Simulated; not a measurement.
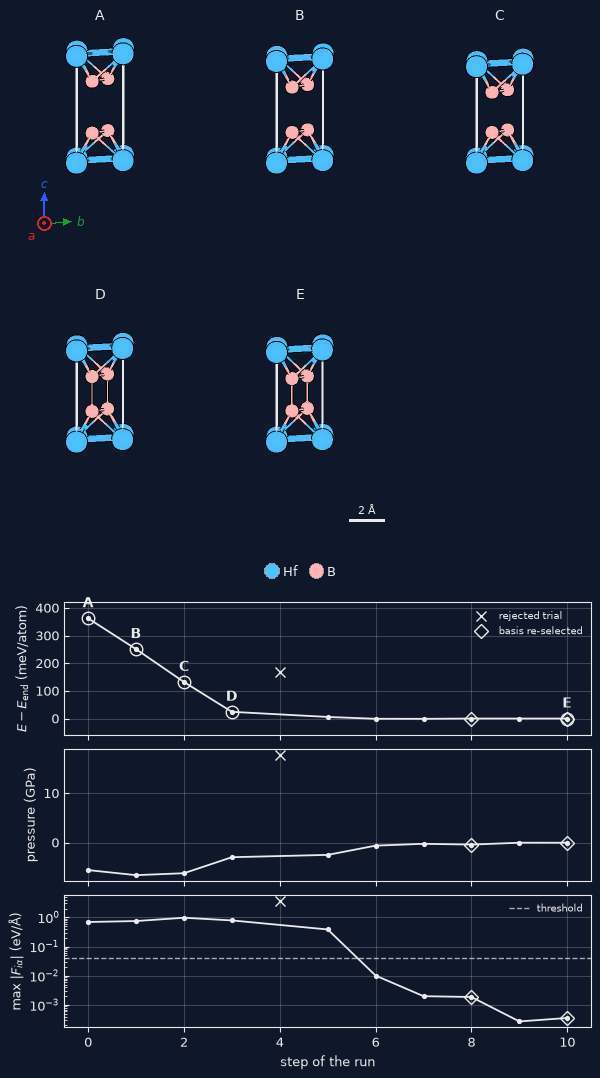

Frames of a relaxation of solid HfB$_{4}$ (a generated structure, set up in P6/mmm) (coarse preliminary run), marked on the history of the run. The picture is a ball-and-stick view of the cell of the calculation, seen from a free direction.

Computed with DFT PBE+D3(BJ), scalar-relativistic, plane waves, PAW. (plane-wave cutoff 420 eV; k-point mesh 6 × 6 × 4; occupations gaussian; smearing width 0.1 eV; no spin polarisation; cell and atoms relaxed; force threshold 0.04 eV/Å; at most 70 steps)

> Describe the path.

The largest moves relative to the cell, 0.33 Å, are those of B atoms. Hf stays in place. The volume changes by −18.5 %, with a = b 3.138 → 3.092 Å (−1.5 %), c 6.299 → 5.286 Å (−16.1 %). Near-neighbour distances that change, for instance: B–B 3.060 → 1.908 Å, Hf–Hf 3.138 → 3.092 Å, B–Hf 2.430 → 2.458 Å, B–B 1.812 → 1.785 Å. Among the angles between lasting bonds that change: Hf–B–Hf 80.4° → 78.0°. The space group stays P6/mmm (No. 191). Over 7 accepted moves (10 points after the start) the energy falls by 362 meV per atom. The largest force component goes from 0.69 to 0.00036 eV/Å. Pressure: −5.57 GPa at the start and −0.03 GPa at the end. The line search rejected the trial step at point 4 of the run, counted from 0. At 2 points the geometry stayed and the basis and grid were re-selected for the new cell (energy shift of 1.0 meV per atom at most each time). The run took 18 s on 1 thread of Intel(R) Xeon(R) Platinum 8375C CPU @ 2.90GHz (Ice Lake) (shared host), peak memory 0.41 GiB. Energy changes below include the shifts from bases selected anew. From step 0 to 1: B atoms move most (0.12 Å), volume −6.4 %, energy −112 meV per atom. From step 1 to 2: B atoms move most (0.08 Å), volume −5.3 %, energy −119 meV per atom. From step 2 to 3: B atoms move most (0.09 Å), volume −5.6 %, energy −108 meV per atom. From step 3 to 10: B atoms move most (0.06 Å), volume −2.6 %, energy −24.3 meV per atom.
